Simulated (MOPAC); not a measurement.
# CdS at PM7: moving one setting at a time

Which settings matter? One reference run, then one change at a time; some changes are unwise on purpose.

Computed with MOPAC 23.2.5 (PM7, atoms fixed, no spin polarisation, unless a step's input says otherwise).

**1. The system as given**

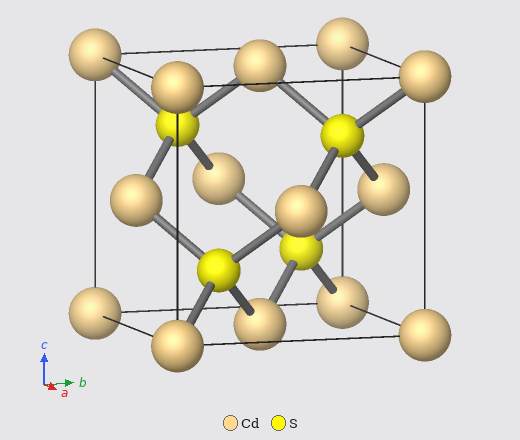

Start, viewed slightly off an axis; cadmium orange, sulfur yellow. Atoms on the faces are drawn again on the opposite ones. The cell drawn here is the conventional one.

As a file:

```
Cd S
1.0
     0.00000    2.93921    2.93921
     2.93921    0.00000    2.93921
     2.93921    2.93921    0.00000
Cd S
1 1
Direct
  0.00000 0.00000 0.00000
  0.25000 0.25000 0.25000
```

The structure type (zincblende) is imposed and need not be the compound's stable one.

**2. The reference run**

The gap of PM6 and PM7 is a difference of Hartree-Fock-like orbital energies, with no screening; it often comes out too large, and it hangs on the parameters.

run.mop

```
PM7 1SCF GRADIENTS AUX(PRECISION=6) THREADS=1
crystal as a cluster of 2x2x2 conventional cells

Cd 8.817645 1 0.000000 1 -8.817645 1
S 10.287252 1 1.469607 1 -7.348037 1
Cd 2.939215 1 0.000000 1 -8.817645 1
S 4.408822 1 1.469607 1 -7.348037 1
Cd 5.878430 1 2.939215 1 -8.817645 1
S 7.348037 1 4.408822 1 -7.348037 1
Cd 8.817645 1 5.878430 1 -8.817645 1
S 10.287252 1 7.348037 1 -7.348037 1
Cd 5.878430 1 0.000000 1 -5.878430 1
S 7.348037 1 1.469607 1 -4.408822 1
Cd 8.817645 1 2.939215 1 -5.878430 1
S 10.287252 1 4.408822 1 -4.408822 1
Cd 8.817645 1 0.000000 1 -2.939215 1
S 10.287252 1 1.469607 1 -1.469607 1
Cd 0.000000 1 2.939215 1 -8.817645 1
S 1.469607 1 4.408822 1 -7.348037 1
Cd 2.939215 1 5.878430 1 -8.817645 1
S 4.408822 1 7.348037 1 -7.348037 1
Cd 5.878430 1 8.817645 1 -8.817645 1
S 7.348037 1 10.287252 1 -7.348037 1
Cd 0.000000 1 0.000000 1 -5.878430 1
S 1.469607 1 1.469607 1 -4.408822 1
Cd 2.939215 1 2.939215 1 -5.878430 1
S 4.408822 1 4.408822 1 -4.408822 1
Cd 5.878430 1 5.878430 1 -5.878430 1
S 7.348037 1 7.348037 1 -4.408822 1
Cd 8.817645 1 8.817645 1 -5.878430 1
S 10.287252 1 10.287252 1 -4.408822 1
Cd 2.939215 1 0.000000 1 -2.939215 1
S 4.408822 1 1.469607 1 -1.469607 1
Cd 5.878430 1 2.939215 1 -2.939215 1
S 7.348037 1 4.408822 1 -1.469607 1
Cd 8.817645 1 5.878430 1 -2.939215 1
S 10.287252 1 7.348037 1 -1.469607 1
Cd 5.878430 1 0.000000 1 0.000000 1
S 7.348037 1 1.469607 1 -10.287252 1
Cd 8.817645 1 2.939215 1 0.000000 1
S 10.287252 1 4.408822 1 -10.287252 1
Cd 0.000000 1 8.817645 1 -8.817645 1
S 1.469607 1 10.287252 1 -7.348037 1
Cd 0.000000 1 5.878430 1 -5.878430 1
S 1.469607 1 7.348037 1 -4.408822 1
Cd 2.939215 1 8.817645 1 -5.878430 1
S 4.408822 1 10.287252 1 -4.408822 1
Cd 0.000000 1 2.939215 1 -2.939215 1
S 1.469607 1 4.408822 1 -1.469607 1
Cd 2.939215 1 5.878430 1 -2.939215 1
S 4.408822 1 7.348037 1 -1.469607 1
Cd 5.878430 1 8.817645 1 -2.939215 1
S 7.348037 1 10.287252 1 -1.469607 1
Cd 0.000000 1 0.000000 1 0.000000 1
S 1.469607 1 1.469607 1 -10.287252 1
Cd 2.939215 1 2.939215 1 0.000000 1
S 4.408822 1 4.408822 1 -10.287252 1
Cd 5.878430 1 5.878430 1 0.000000 1
S 7.348037 1 7.348037 1 -10.287252 1
Cd 8.817645 1 8.817645 1 0.000000 1
S 10.287252 1 10.287252 1 -10.287252 1
Cd 0.000000 1 8.817645 1 -2.939215 1
S 1.469607 1 10.287252 1 -1.469607 1
Cd 0.000000 1 5.878430 1 0.000000 1
S 1.469607 1 7.348037 1 -10.287252 1
Cd 2.939215 1 8.817645 1 0.000000 1
S 4.408822 1 10.287252 1 -10.287252 1
Tv 11.756859 1 0.000000 1 0.000000 1
Tv 0.000000 1 0.000000 1 -11.756859 1
Tv 0.000000 1 11.756859 1 0.000000 1
```

The run is started by

```
$ mopac run.mop
```

The log of the run, cut to the lines that bear on the results:

```text
[...]
           Empirical Formula: Cd32 S32  =    64 atoms
[...]
     SCF FIELD WAS ACHIEVED
[...]
                                                       MOPAC v23.2.5 Linux
          FINAL HEAT OF FORMATION =      -1267.90501 KCAL/MOL =   -5304.91457 KJ/MOL
          H.o.F. per unit cell    =        -39.62203 KCAL, for 32 unit cells, unit cell = Cd1 S1
          GRADIENT NORM           =         57.16416          =       7.14552 PER ATOM
          IONIZATION POTENTIAL    =          9.129103 EV
          HOMO LUMO ENERGIES (EV) =         -9.129 -2.605
          NO. OF FILLED LEVELS    =        128
          MOLECULAR WEIGHT        =       4623.0400         POINT GROUP:  C3v
          VOLUME OF UNIT CELL     =       1625.077 CUBIC ANGSTROMS
          DENSITY                 =          4.724 GRAMS/CC
                              A   =         11.757 ANGSTROMS
                              B   =         11.757 ANGSTROMS
                              C   =         11.757 ANGSTROMS
[...]
                             CARTESIAN COORDINATES
   1   Cd        8.817645000     0.000000000    -8.817645000
   2    S       10.287252000     1.469607000    -7.348037000
   3   Cd        2.939215000     0.000000000    -8.817645000
   4    S        4.408822000     1.469607000    -7.348037000
   5   Cd        5.878430000     2.939215000    -8.817645000
   6    S        7.348037000     4.408822000    -7.348037000
   7   Cd        8.817645000     5.878430000    -8.817645000
   8    S       10.287252000     7.348037000    -7.348037000
   9   Cd        5.878430000     0.000000000    -5.878430000
  10    S        7.348037000     1.469607000    -4.408822000
  11   Cd        8.817645000     2.939215000    -5.878430000
  12    S       10.287252000     4.408822000    -4.408822000
  13   Cd        8.817645000     0.000000000    -2.939215000
[...]
              NET ATOMIC CHARGES AND DIPOLE CONTRIBUTIONS
  ATOM NO.   TYPE          CHARGE      No. of ELECS.   s-Pop       p-Pop       d-Pop
    1         Cd           0.401960        1.5980     0.62212     0.97592
    2          S          -0.401959        6.4020     1.77185     4.59312     0.03699
    3         Cd           0.401960        1.5980     0.62212     0.97592
    4          S          -0.401962        6.4020     1.77185     4.59313     0.03699
    5         Cd           0.401960        1.5980     0.62212     0.97592
    6          S          -0.401961        6.4020     1.77185     4.59313     0.03699
    7         Cd           0.401960        1.5980     0.62212     0.97592
    8          S          -0.401959        6.4020     1.77185     4.59312     0.03699
    9         Cd           0.401960        1.5980     0.62212     0.97592
   10          S          -0.401962        6.4020     1.77185     4.59313     0.03699
   11         Cd           0.401960        1.5980     0.62212     0.97592
   12          S          -0.401961        6.4020     1.77185     4.59313     0.03699
[...]
 * JOB ENDED NORMALLY *
[...]
```

It took 9 s on 1 thread of Arm Neoverse V2, shared host; peak memory 0.051 GiB.

Gap 6.52 eV. The 64 atoms of the cluster fold only a few k-points onto the zone centre, so gap and energy may not be converged in the cluster's size.

**3. Change: CUTOFP = 40**

Edit run.mop of step 2 so:

```diff
@@ -1,2 +1,2 @@
-PM7 1SCF GRADIENTS AUX(PRECISION=6) THREADS=1
+PM7 1SCF CUTOFP=40 GRADIENTS AUX(PRECISION=6) THREADS=1
 crystal as a cluster of 2x2x2 conventional cells
```

The run is started by

```
$ mopac run.mop
```

The log of the run, cut to the lines that bear on the results:

```text
[...]
           Empirical Formula: Cd32 S32  =    64 atoms
[...]
     SCF FIELD WAS ACHIEVED
[...]
                                                       MOPAC v23.2.5 Linux
          FINAL HEAT OF FORMATION =      -1268.78141 KCAL/MOL =   -5308.58141 KJ/MOL
          H.o.F. per unit cell    =        -39.64942 KCAL, for 32 unit cells, unit cell = Cd1 S1
          GRADIENT NORM           =         61.06665          =       7.63333 PER ATOM
          IONIZATION POTENTIAL    =          9.132650 EV
          HOMO LUMO ENERGIES (EV) =         -9.133 -2.603
          NO. OF FILLED LEVELS    =        128
          MOLECULAR WEIGHT        =       4623.0400         POINT GROUP:  C3v
          VOLUME OF UNIT CELL     =       1625.077 CUBIC ANGSTROMS
          DENSITY                 =          4.724 GRAMS/CC
                              A   =         11.757 ANGSTROMS
                              B   =         11.757 ANGSTROMS
                              C   =         11.757 ANGSTROMS
[...]
              NET ATOMIC CHARGES AND DIPOLE CONTRIBUTIONS
  ATOM NO.   TYPE          CHARGE      No. of ELECS.   s-Pop       p-Pop       d-Pop
    1         Cd           0.402949        1.5971     0.62153     0.97552
    2          S          -0.402948        6.4029     1.77194     4.59403     0.03698
    3         Cd           0.402949        1.5971     0.62153     0.97552
    4          S          -0.402951        6.4030     1.77194     4.59403     0.03698
    5         Cd           0.402949        1.5971     0.62154     0.97551
    6          S          -0.402950        6.4030     1.77194     4.59403     0.03698
    7         Cd           0.402949        1.5971     0.62153     0.97552
    8          S          -0.402948        6.4029     1.77194     4.59403     0.03698
    9         Cd           0.402949        1.5971     0.62154     0.97551
   10          S          -0.402951        6.4030     1.77194     4.59403     0.03698
   11         Cd           0.402949        1.5971     0.62154     0.97551
   12          S          -0.402950        6.4030     1.77194     4.59403     0.03698
[...]
 * JOB ENDED NORMALLY *
[...]
```

It took 11 s on 1 thread of Arm Neoverse V2, shared host; peak memory 0.055 GiB.

Against the reference run the gap moves by +0.01 eV and the energy by -0.6 meV/atom.

**4. Change: method = MNDOD**

Edit run.mop of step 3 so:

```diff
@@ -1,2 +1,2 @@
-PM7 1SCF CUTOFP=40 GRADIENTS AUX(PRECISION=6) THREADS=1
+MNDOD 1SCF GRADIENTS AUX(PRECISION=6) THREADS=1
 crystal as a cluster of 2x2x2 conventional cells
```

The run is started by

```
$ mopac run.mop
```

The log of the run, cut to the lines that bear on the results:

```text
[...]
           Empirical Formula: Cd32 S32  =    64 atoms
[...]
     SCF FIELD WAS ACHIEVED
[...]
                                                       MOPAC v23.2.5 Linux
          FINAL HEAT OF FORMATION =      -3371.04657 KCAL/MOL =  -14104.45886 KJ/MOL
          H.o.F. per unit cell    =       -105.34521 KCAL, for 32 unit cells, unit cell = Cd1 S1
          GRADIENT NORM           =        455.80213          =       56.97527 PER ATOM
          IONIZATION POTENTIAL    =          9.564902 EV
          HOMO LUMO ENERGIES (EV) =         -9.565 -1.235
          NO. OF FILLED LEVELS    =        128
          MOLECULAR WEIGHT        =       4623.0400         POINT GROUP:  C3v
          VOLUME OF UNIT CELL     =       1625.077 CUBIC ANGSTROMS
          DENSITY                 =          4.724 GRAMS/CC
                              A   =         11.757 ANGSTROMS
                              B   =         11.757 ANGSTROMS
                              C   =         11.757 ANGSTROMS
[...]
              NET ATOMIC CHARGES AND DIPOLE CONTRIBUTIONS
  ATOM NO.   TYPE          CHARGE      No. of ELECS.   s-Pop       p-Pop       d-Pop
    1         Cd          -0.183385        2.1834     0.78373     1.39965
    2          S           0.183383        5.8166     1.49406     4.30803     0.01453
    3         Cd          -0.183373        2.1834     0.78373     1.39964
    4          S           0.183334        5.8167     1.49403     4.30810     0.01453
    5         Cd          -0.183346        2.1833     0.78371     1.39963
    6          S           0.183329        5.8167     1.49403     4.30811     0.01453
    7         Cd          -0.183358        2.1834     0.78371     1.39964
    8          S           0.183376        5.8166     1.49405     4.30804     0.01453
    9         Cd          -0.183345        2.1833     0.78371     1.39963
   10          S           0.183334        5.8167     1.49403     4.30810     0.01453
   11         Cd          -0.183346        2.1833     0.78371     1.39963
   12          S           0.183334        5.8167     1.49403     4.30810     0.01453
[...]
 * JOB ENDED NORMALLY *
[...]
```

Wall time 8.6 s (1 thread of Arm Neoverse V2, shared host); peak memory 0.049 GiB.

Totals of another method or basis aren't compared here.

**5. Change: method = RM1**

Edit run.mop of step 4 so:

```diff
@@ -1,2 +1,2 @@
-MNDOD 1SCF GRADIENTS AUX(PRECISION=6) THREADS=1
+RM1 1SCF GRADIENTS AUX(PRECISION=6) THREADS=1
 crystal as a cluster of 2x2x2 conventional cells
```

The run is started by

```
$ mopac run.mop
```

The log of the run:

```text
[... start of the log left out ...]
    56         S          7.3480      7.3480    -10.2873
    57        Cd          8.8176      8.8176      0.0000
    58         S         10.2873     10.2873    -10.2873
    59        Cd          0.0000      8.8176     -2.9392
    60         S          1.4696     10.2873     -1.4696
    61        Cd          0.0000      5.8784      0.0000
    62         S          1.4696      7.3480    -10.2873
    63        Cd          2.9392      8.8176      0.0000
    64         S          4.4088     10.2873    -10.2873

  S: (RM1): G.B. ROCHA, R.O. FREIRE, A.M.SIMAS, J.J.P. STEWART, J. COMP. CHEM. 27, 1101 (2006)
 DATA ARE NOT AVAILABLE FOR ELEMENT NO. 48

          SOME ELEMENTS HAVE BEEN SPECIFIED FOR WHICH
          NO PARAMETERS ARE AVAILABLE.  CALCULATION STOPPED.

          Parameters for some elements are missing

           Empirical Formula: Cd32 S32  =    64 atoms

 ******************************************************************************
 *                                                                            *
 *     Error and normal termination messages reported in this calculation     *
 *                                                                            *
 * Parameters for some elements are missing                                   *
 * JOB ENDED NORMALLY                                                         *
 *                                                                            *
 ******************************************************************************

 TOTAL JOB TIME:             0.00 SECONDS

 == MOPAC DONE ==
```

Run time: 0.05 s. Hardware: 1 thread of Arm Neoverse V2, shared host; peak memory 0.014 GiB.

The program refused the job: «Parameters for some elements are missing».

**6. Change: method = PM3**

Edit run.mop of step 5 so:

```diff
@@ -1,2 +1,2 @@
-RM1 1SCF GRADIENTS AUX(PRECISION=6) THREADS=1
+PM3 1SCF GRADIENTS AUX(PRECISION=6) THREADS=1
 crystal as a cluster of 2x2x2 conventional cells
```

The run is started by

```
$ mopac run.mop
```

The log of the run, cut to the lines that bear on the results:

```text
[...]
           Empirical Formula: Cd32 S32  =    64 atoms
[...]
     SCF FIELD WAS ACHIEVED
[...]
                                                       MOPAC v23.2.5 Linux
          FINAL HEAT OF FORMATION =      -1542.70472 KCAL/MOL =   -6454.67654 KJ/MOL
          H.o.F. per unit cell    =        -48.20952 KCAL, for 32 unit cells, unit cell = Cd1 S1
          GRADIENT NORM           =         40.21890          =       5.02736 PER ATOM
          IONIZATION POTENTIAL    =          8.616640 EV
          HOMO LUMO ENERGIES (EV) =         -8.617 -5.892
          NO. OF FILLED LEVELS    =        128
          MOLECULAR WEIGHT        =       4623.0400         POINT GROUP:  C3v
          VOLUME OF UNIT CELL     =       1625.077 CUBIC ANGSTROMS
          DENSITY                 =          4.724 GRAMS/CC
                              A   =         11.757 ANGSTROMS
                              B   =         11.757 ANGSTROMS
                              C   =         11.757 ANGSTROMS
[...]
              NET ATOMIC CHARGES AND DIPOLE CONTRIBUTIONS
  ATOM NO.   TYPE          CHARGE      No. of ELECS.   s-Pop       p-Pop
    1         Cd           1.295985        0.7040     0.64683     0.05719
    2          S          -1.296119        7.2961     1.91152     5.38460
    3         Cd           1.295985        0.7040     0.64683     0.05719
    4          S          -1.296081        7.2961     1.91143     5.38466
    5         Cd           1.296214        0.7038     0.64659     0.05719
    6          S          -1.296032        7.2960     1.91133     5.38470
    7         Cd           1.296213        0.7038     0.64659     0.05719
    8          S          -1.296073        7.2961     1.91143     5.38464
    9         Cd           1.296215        0.7038     0.64659     0.05719
   10          S          -1.296081        7.2961     1.91143     5.38466
   11         Cd           1.296214        0.7038     0.64659     0.05719
   12          S          -1.296081        7.2961     1.91143     5.38466
[...]
 * JOB ENDED NORMALLY *
[...]
```

Run time: 1.7 s. Hardware: 1 thread of Arm Neoverse V2, shared host; peak memory 0.021 GiB.

Totals of another method or basis aren't compared here.

**7. Change: method = PM8**

Edit run.mop of step 6 so:

```diff
@@ -1,2 +1,2 @@
-PM3 1SCF GRADIENTS AUX(PRECISION=6) THREADS=1
+PM8 1SCF GRADIENTS AUX(PRECISION=6) THREADS=1
 crystal as a cluster of 2x2x2 conventional cells
```

The run is started by

```
$ mopac run.mop
```

The log of the run:

```text
[... start of the log left out ...]
    56         S          7.3480      7.3480    -10.2873
    57        Cd          8.8176      8.8176      0.0000
    58         S         10.2873     10.2873    -10.2873
    59        Cd          0.0000      8.8176     -2.9392
    60         S          1.4696     10.2873     -1.4696
    61        Cd          0.0000      5.8784      0.0000
    62         S          1.4696      7.3480    -10.2873
    63        Cd          2.9392      8.8176      0.0000
    64         S          4.4088     10.2873    -10.2873

 DATA ARE NOT AVAILABLE FOR ELEMENT NO. 16
 DATA ARE NOT AVAILABLE FOR ELEMENT NO. 48

          SOME ELEMENTS HAVE BEEN SPECIFIED FOR WHICH
          NO PARAMETERS ARE AVAILABLE.  CALCULATION STOPPED.

          Parameters for some elements are missing

           Empirical Formula: Cd32 S32  =    64 atoms

 ******************************************************************************
 *                                                                            *
 *     Error and normal termination messages reported in this calculation     *
 *                                                                            *
 * Parameters for some elements are missing                                   *
 * JOB ENDED NORMALLY                                                         *
 *                                                                            *
 ******************************************************************************

 TOTAL JOB TIME:             0.00 SECONDS

 == MOPAC DONE ==
```

Wall time 0.04 s (1 thread of Arm Neoverse V2, shared host); peak memory 0.014 GiB.

The program refused the job: «Parameters for some elements are missing».

**8. Change: cluster = 1x1x1**

run.mop

```
PM7 1SCF GRADIENTS AUX(PRECISION=6) THREADS=1
crystal as a cluster of 1x1x1 conventional cells

Cd 2.939215 1 0.000000 1 -2.939215 1
S 4.408822 1 1.469607 1 -1.469607 1
Cd 0.000000 1 2.939215 1 -2.939215 1
S 1.469607 1 4.408822 1 -1.469607 1
Cd 0.000000 1 0.000000 1 0.000000 1
S 1.469607 1 1.469607 1 -4.408822 1
Cd 2.939215 1 2.939215 1 0.000000 1
S 4.408822 1 4.408822 1 -4.408822 1
Tv 5.878430 1 0.000000 1 0.000000 1
Tv 0.000000 1 0.000000 1 -5.878430 1
Tv 0.000000 1 5.878430 1 0.000000 1
```

The run is started by

```
$ mopac run.mop
```

The log of the run:

```text
[... start of the log left out ...]

     1        Cd          2.9392      0.0000     -2.9392
     2         S          4.4088      1.4696     -1.4696
     3        Cd          0.0000      2.9392     -2.9392
     4         S          1.4696      4.4088     -1.4696
     5        Cd          0.0000      0.0000      0.0000
     6         S          1.4696      1.4696     -4.4088
     7        Cd          2.9392      2.9392      0.0000
     8         S          4.4088      4.4088     -4.4088

 General Reference for PM7:
 "Optimization of Parameters for Semiempirical Methods VI: More Modifications to the
 NDDO Approximations and Re-optimization of Parameters", J. J. P. Stewart, J. Mol. Mod., 1:32, 19 (2013)

           Empirical Formula: Cd4 S4  =     8 atoms

          Excessive size of lattice vector summation
          To avoid this problem, pack atoms more tightly in the central unit cell (try MAKPOL)
          To over-ride this safety check, add keyword 'GEO-OK'

 ******************************************************************************
 *                                                                            *
 *     Error and normal termination messages reported in this calculation     *
 *                                                                            *
 * Excessive size of lattice vector summation                                 *
 * JOB ENDED NORMALLY                                                         *
 *                                                                            *
 ******************************************************************************

 TOTAL JOB TIME:             0.00 SECONDS

 == MOPAC DONE ==
```

Wall time 0.04 s (1 thread of Arm Neoverse V2, shared host); peak memory 0.014 GiB.

The program refused the job: «Excessive size of lattice vector summation».

**9. Results**

| change | ends | gap (eV) | energy (meV/atom) | pressure (GPa) | time |
| --- | --- | --- | --- | --- | --- |
| none | converged | 6.52 | 0 | – | 9 s |
| CUTOFP = 40 | converged | +0.01 | -0.6 | – | 11 s |
| method = MNDOD | converged | +1.81 | – | – | 8.6 s |
| method = RM1 | refused | – | – | – | 0.05 s |
| method = PM3 | converged | -3.80 | – | – | 1.7 s |
| method = PM8 | refused | – | – | – | 0.04 s |
| cluster = 1x1x1 | refused | – | – | – | 0.04 s |

The first row holds values, the others changes from it. Keys are the program's: temperature in eV (tblite) or K (CP2K), cutoffs in Ry, CUTOFP in Å. CUTOFP = 40 moves the energy by -0.6 meV/atom. 3 of the 6 changes gave no result. The changed runs test settings; they are no properties of the crystal.
